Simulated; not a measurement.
## 1T-GeI2 monolayer: dipole of the cell against applied field, fitted and tested on a withheld row

System: 1T-GeI2 monolayer, 2 I and 1 Ge in the cell. Cell as run: a = 4.208, b = 4.208, c = 21.524 Å, angles 90.0, 90.0, 120.0°, 3 atoms. From the study “1T-GeI2 monolayer in a perpendicular field”.

Method: plane-wave DFT, PBE-D4, built-in PAW; response to a field along the normal, atoms held. The program's warnings: xc potential rough in thin density. Semilocal functionals give gaps that are too small, and excitons are not included. The field series itself is without spin-orbit coupling.

Results; the value marked ? is withheld:

```
applied field (V/Å)  dipole of the cell (e·Å)
               -0.3                   -0.1449
               -0.1                   -0.0483
                  0                    0.0000
                0.1                         ?
                0.5                    0.2417
```

Q: What dipole of the cell should the row at applied field = 0.1 V/Å hold? Fit a suitable law to the other rows.

**Law.** In a weak field the induced dipole is proportional to the field, so the points should lie on a straight line whose intercept is the permanent dipole. In symbols, p = c0 + c1 F, with dipole of the cell in e·Å.

**Fit.** Least squares on 4 rows: the means are 0.025 for F and 0.012125 for the value; the sums about the means are Sxx = 0.3475 and Sxy = 0.167937. So c1 = Sxy/Sxx = 0.483273 and c0 = 0.012125 − c1 × 0.025 = 4.3165e-5.

```
applied field (V/Å)  computed       fit  computed − fit
               -0.3   -0.1449  -0.14494         0.00004
               -0.1   -0.0483  -0.04828        -0.00002
                  0    0.0000   0.00004        -0.00004
                0.5    0.2417   0.24168         0.00002
```

The slope, 0.483 e Å²/V, is the response of the cell; times 14.40 eV Å it is a polarisability volume α of 6.96 Å³. Over the cell's area of 15.33 Å², 4πα/A = 5.7 Å, which in a slab model is d (1 − 1/ε).

**Prediction.** At applied field = 0.1 V/Å the law predicts 0.04837 e·Å. The computed value is 0.0483 e·Å, within one unit of its last digit of the prediction. The row lies between fitted rows, so this is an interpolation. The miss is of the size of the rounding of the printed values.

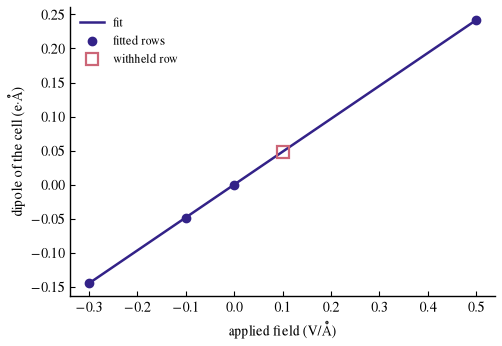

The rows, the fitted law and the withheld row.

Measured cost of this study's runs, whether or not they are used above (PBE-D4, GeI2, 3 atoms, k-mesh 12×12×1, cutoff 420 eV), all on 4 threads of Intel Xeon at 2.70GHz, shared host:

| run | runs | wall time |
| --- | --- | --- |
| SCF, bands and DOS | 2 | 21 to 24 s each |
| SCF and bands | 3 | 14 to 18 s each |

[Logs are printed without paths, hosts, clocks, repeated set-up lines and the standing remarks that a program may print on its own settings, such as how far it seeks lower states.]

[Hosts, paths, dates, database ids (printed as entryN), source tags and the programs' standing remarks are cut or masked in the printed files.]

[Maps of the electrostatic potential energy from the program leave out the sawtooth potential of an applied field or a dipole correction, so their vacuum need not be flat; planar profiles and work functions include it.]
